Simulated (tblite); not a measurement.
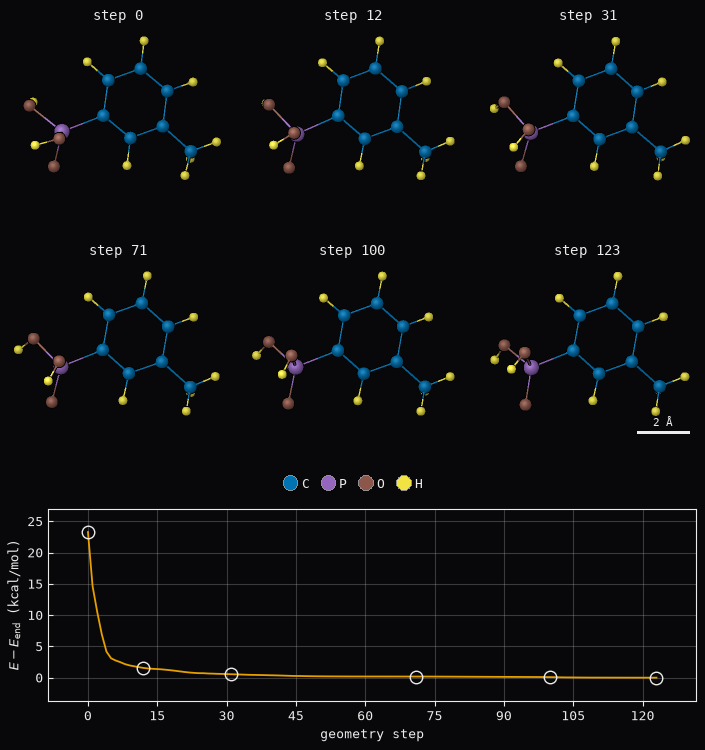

Frames of a relaxation of C₇H₉O₃P, marked on the history of the run. A ball-and-stick model, seen at a tilt.

The calculation used GFN2-xTB geometry optimisation, gas phase (tblite 0.8.0). 

Question: What happens along the run?

Answer: The largest move after the best rigid fit is that of an H atom, 0.95 Å. Largest moves by element: H 0.95 Å, O 0.87 Å, C 0.24 Å, P 0.08 Å. Among the contacts that change: O–P 1.691 → 1.602 Å, O–P 1.532 → 1.467 Å, H–O 1.007 → 0.958 Å, C–H 1.126 → 1.090 Å. Among the angles between lasting bonds that change: C–P–O 112.6° → 103.1°, O–P–O 111.1° → 102.3°, O–P–O 105.0° → 113.8°. Among other motions, torsion angles change about O–P by about 50°, O–P by about 50°, C–P by about 30°. Over 123 geometry steps the energy falls by 23.3 kcal/mol. Cost: 0.9 s on 1 thread of Arm Neoverse V2, with other jobs on the host. From step 0 to 12: an O atom moves most (0.27 Å), energy −21.7 kcal/mol. From step 12 to 31: an H atom moves most (0.33 Å), energy −1.01 kcal/mol. From step 31 to 71: an H atom moves most (0.34 Å), energy −0.37 kcal/mol. From step 71 to 100: an H atom moves most (0.32 Å), energy −0.09 kcal/mol. From step 100 to 123: an H atom moves most (0.31 Å), energy −0.09 kcal/mol.

```csv
step,"E − E(0), kcal/mol"
0,0.00
1,-8.66
2,-12.76
3,-16.37
4,-19.11
5,-20.18
6,-20.54
7,-20.80
8,-21.12
9,-21.32
10,-21.46
16,-21.96
22,-22.46
28,-22.67
34,-22.81
40,-22.91
46,-23.02
52,-23.08
58,-23.10
64,-23.10
69,-23.10
75,-23.11
81,-23.13
87,-23.15
93,-23.17
99,-23.19
105,-23.25
111,-23.27
117,-23.28
123,-23.28
```
